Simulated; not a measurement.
# Cl$_{2}$H$_{2}$OSi···SiH$_{4}$···H$_{2}$O: what the fields show

Input file:

```
crystal:
  periodic: [false, false, false]
  atoms:
    - {symbol: Si, position_ang: [-0.172335, 2.344480, 0.426028]}
    - {symbol: Si, position_ang: [-0.111241, -1.675580, -1.655387]}
    - {symbol: Cl, position_ang: [-0.512583, 2.283556, -1.587970]}
    - {symbol: Cl, position_ang: [-1.846354, 1.562636, 1.341682]}
    - {symbol: H, position_ang: [-0.027282, 3.751640, 0.820746]}
    - {symbol: H, position_ang: [0.926788, -1.590038, 2.143798]}
    - {symbol: O, position_ang: [1.131008, 1.513861, 0.863858]}
    - {symbol: H, position_ang: [-1.247632, -1.061098, -0.924634]}
    - {symbol: O, position_ang: [0.475899, -1.063764, 1.479036]}
    - {symbol: H, position_ang: [-0.468183, -1.781328, -3.094426]}
    - {symbol: H, position_ang: [0.142394, -3.039241, -1.122827]}
    - {symbol: H, position_ang: [1.106164, -0.842645, -1.512160]}
    - {symbol: H, position_ang: [1.035342, 0.556672, 1.040434]}
    - {symbol: H, position_ang: [-0.431885, -0.958950, 1.781723]}
basis:
  gaussian: {orbitals: def2-TZVPP}
hamiltonian: {xc: pbe0, dispersion: d4}
output: {orbitals: {seedname: orbitals}}
```

Launched as:

```sh
dft run in.yaml --threads 5 --pin off --events-out ev --progress --plain --max-ram 66560MiB --backend cuda --devices 0, --max-vram 37GiB
```

The product side of a reaction path; geometry: PBE0-D4/def2-TZVP.

Theory: RKS PBE0-D4/def2-TZVPP.

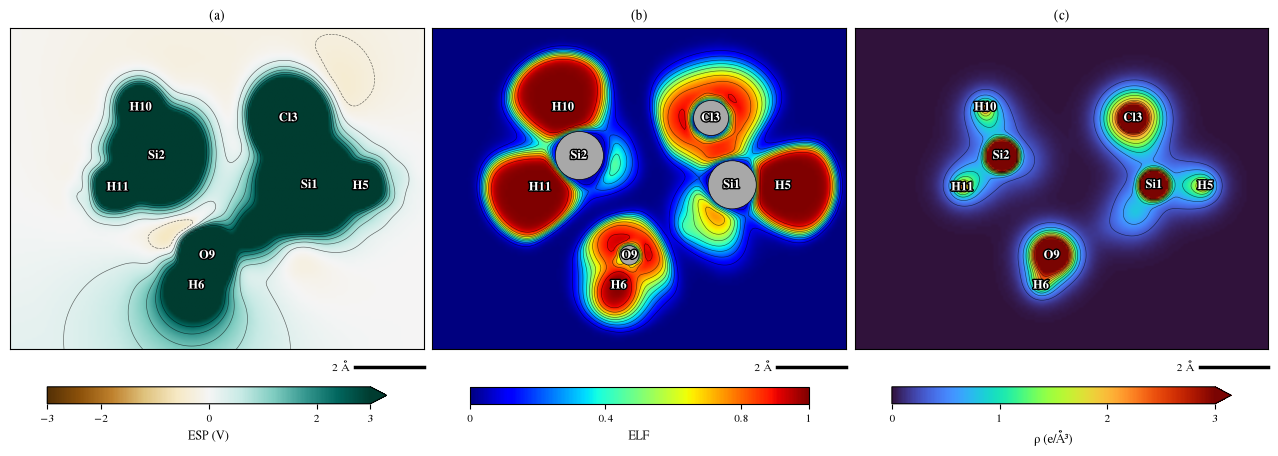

Figure 1. (a) electrostatic potential; (b) ELF; (c) total electron density on the plane of atoms H10, Si2 and H11. Grey discs cover the atomic cores in the ELF map.

What does the map show?

Answer. The section cuts through Si, Cl, H and O sites.
Si–Cl (2.04 Å): the density is about 0.94 e/Å³ at the midpoint; the ELF peaks at about 0.90 between the atoms: a shared but strongly polarised pair.
O–H (0.96 Å): the density is about 3.9 e/Å³ at the midpoint; the ELF climbs to about 1 towards the hydrogen, as it does in any bond to H (an ordinary covalent bond to hydrogen).
Si–H (1.47 Å): ρ at the midpoint is about 0.87 e/Å³; the ELF climbs to about 1 towards the hydrogen.
The ELF also peaks beside Cl3, away from the bonds: lone-pair regions.
Outside the dense part of the complex the potential is most negative (−0.6 V) near O9.

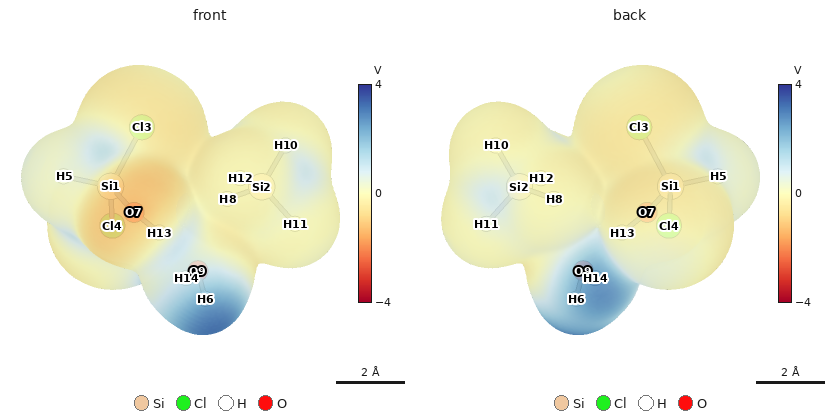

Figure 2. The molecular electrostatic potential painted on the density surface at 0.002 e/bohr³, seen from the front and from behind; the colour scale runs from red (negative) to blue (positive).

Which sites attract a positive test charge, and which a negative one?

Answer. A positive charge is drawn to the negative regions and a negative charge to the positive ones. The most negative region (about −1.2 V) lies over O7, the most positive (about +3.1 V) over H6. O7 is a likely acceptor of a hydrogen bond.

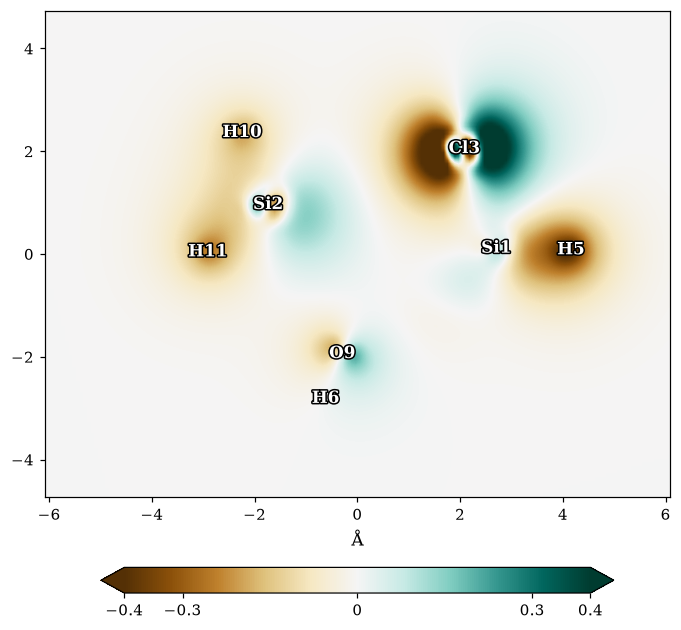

Figure 3. The HOMO−1 on the plane of atoms H10, Si2 and H11 (values in Å⁻³ᐟ²; the overall sign is arbitrary).

Where does this orbital lie, and at what energy?

Answer. By Hirshfeld shares it lies mainly on Cl3 (about 50 %), Cl4 (about 10 %), Si1 (about 10 %), Si2 (about 10 %) and H5 (about 10 %). Its energy is −9.16 eV.

Time and hardware: the PBE0-D4/def2-TZVPP run behind this (14 atoms in its input) took 15 s (wall time) on one NVIDIA H100 GPU, with 5 threads of AMD EPYC 7R13. The host and GPU were shared, and the program was a development build.
